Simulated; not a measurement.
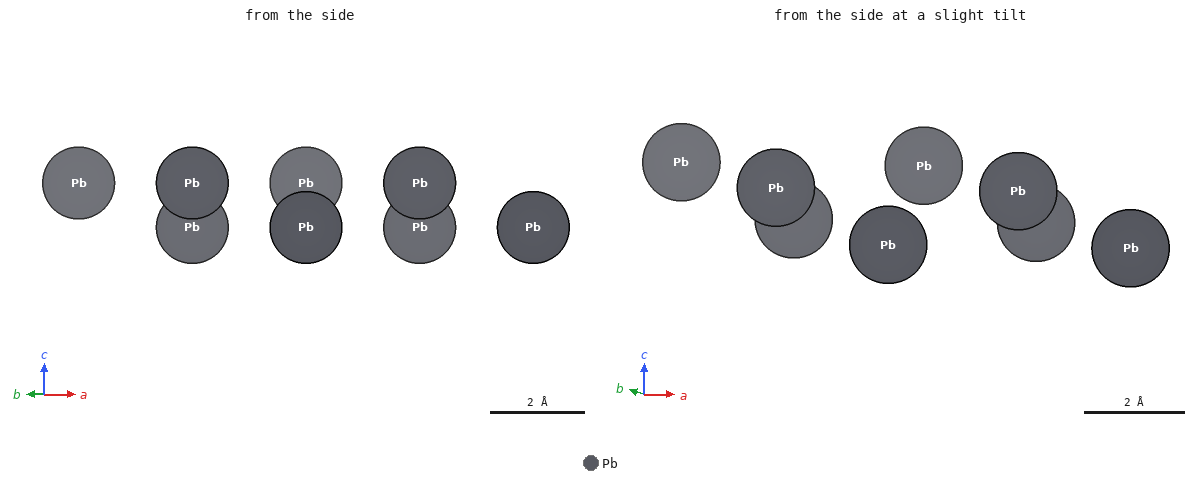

A spheres-only picture of a periodic sheet, seen from the side and from the side at a slight tilt. The surface normal points up in side views; the vacuum is left out. 2×2 cells are drawn in the plane, with atoms at the edges repeated.

The cell holds 2 Pb.

> What is the slab's thickness, atom centre to atom centre?

About 1.0 Å from the lowest to the highest atom.

> Write the layer sequence, upper face first.

Two planes: Pb / Pb.

The starting point was a structure type filled with this element by a generator (whether the element takes this form wasn't checked). This is the structure after a relaxation with DFT PBE+D3(BJ), scalar-relativistic, plane waves, PAW.

The PBE+D3(BJ) cell relaxation behind this (2 atoms in its input) took 71 s on one thread (processor not recorded). The program was a development build.
